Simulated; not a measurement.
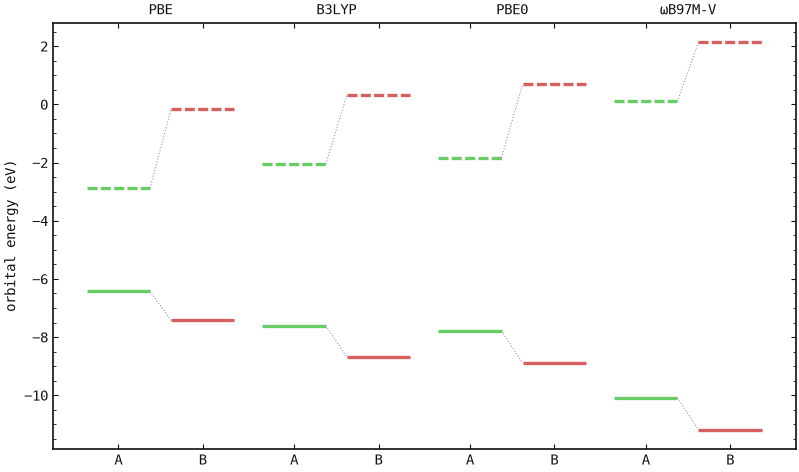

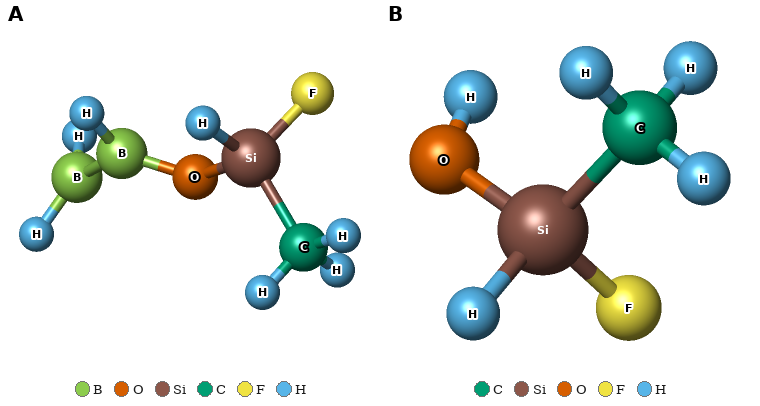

One change: A, CH₇B₂FOSi (SMILES BBO[Si@@H](C)F), becomes B, CH₅FOSi (SMILES C[Si@@H](O)F). B₂H₃ on O is replaced by H. HOMO (solid) and LUMO (dashed) computed in def2-TZVPP at PBE0-D4/def2-TZVP geometries, both minima by their frequencies, gas phase. Empty levels above zero depend strongly on the basis.

Q: What does the change do to HOMO and LUMO?

A: PBE: the HOMO falls by 1.02 eV, the LUMO rises by 2.71 eV, and the separation goes from 3.53 to 7.26 eV. B3LYP: the HOMO falls by 1.08 eV, the LUMO rises by 2.38 eV, and the separation goes from 5.55 to 9.01 eV. PBE0: the HOMO falls by 1.11 eV, the LUMO rises by 2.54 eV, and the separation goes from 5.95 to 9.60 eV. ωB97M-V: the HOMO falls by 1.09 eV, the LUMO rises by 2.04 eV, and the separation goes from 10.19 to 13.32 eV.

Q: Do the functionals agree on the effect?

A: They agree on the direction for both levels; the HOMO shift lies between −1.11 and −1.02 eV and the LUMO shift between 2.04 and 2.71 eV, while the separations themselves differ by up to 6.7 eV between functionals.

Caveats: one conformer of each flexible molecule.
